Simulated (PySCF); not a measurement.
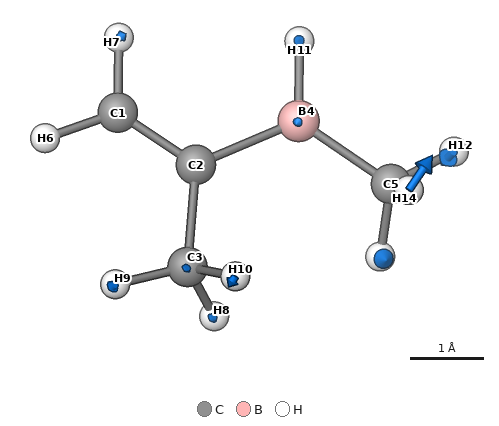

A relaxation of C$_{4}$H$_{9}$B. The starting structure is drawn; blue arrows show the displacements, at their true length. The two geometries are superimposed by the best rigid fit.

The picture is a ball-and-stick view, seen at a tilt.

The start comes from GFN2-xTB. Its atoms were then displaced at random by about 0.01 Å.

All numbers below come from PySCF, PBE0-D3(BJ)/def2-SVP geometry optimisation, gas phase. 

Question: Atoms of which element are displaced furthest, and by how much?

Answer: Hydrogen: up to 0.62 Å, against 0.10 Å for boron.

Question: Describe the change and its energy.

Answer: The atom that moves furthest after the best rigid fit is an H atom (0.62 Å). By element the largest moves are H 0.62 Å, B 0.10 Å, C 0.10 Å. Some distances before and after: B–H 1.159 → 1.216 Å, C–C 1.303 → 1.348 Å, B–C 1.596 → 1.558 Å, C–H 1.072 → 1.101 Å. Bond angles that change, for instance: C–B–H 123.6° → 118.5°, C–B–C 120.0° → 124.5°, H–C–H 111.9° → 107.9°. Among other motions, groups turn about B–C by about 30°. Over 17 geometry steps the energy falls by 19.1 kJ/mol.

Timing: the PBE0-D3(BJ)/def2-SVP geometry optimisation behind this (14 atoms in its input) took 66 s of wall time on one thread of Arm Neoverse V2, with a peak memory of 0.48 GiB. The host was shared with other jobs, which can slow a run.
